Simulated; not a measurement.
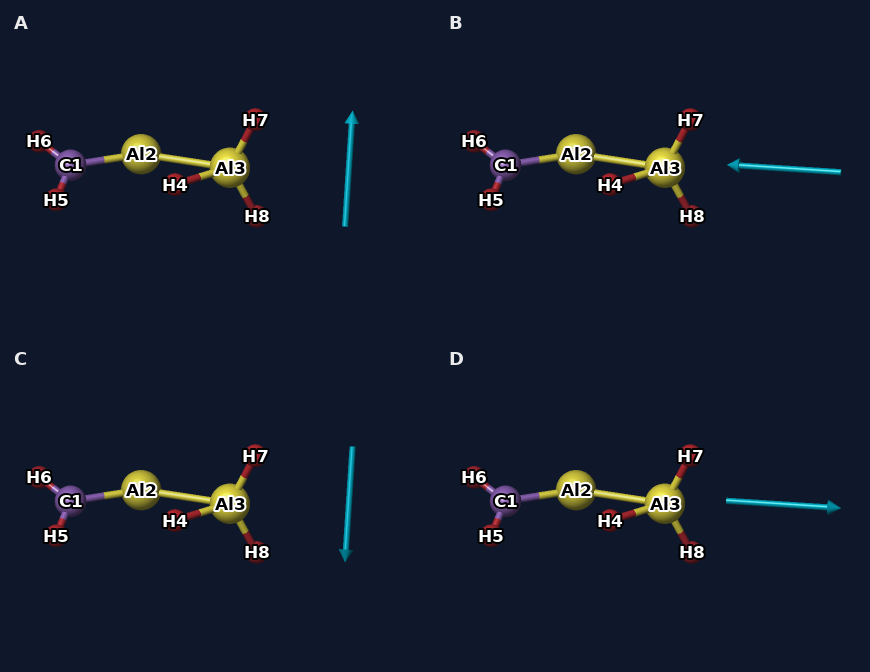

The same molecule four times, each with an arrow. Charge 0, doublet. The geometry was computed by an optimisation with PBE-D4/def2-SVP. No frequency run is at hand to confirm it as a minimum. Level of theory: UKS PBE-D4/def2-SVP.

### Which arrow points along the dipole moment, from the negative to the positive end?

B. The dipole moment is 2.42 D; it points from the side of H7, H8 to the side of H6 (the outermost atoms at the two ends).

A run of the calculation behind this (8 atoms in its input) needed 21 s of wall time on 2 threads of Arm Neoverse V2. The host was shared with other jobs. The program was a development build.
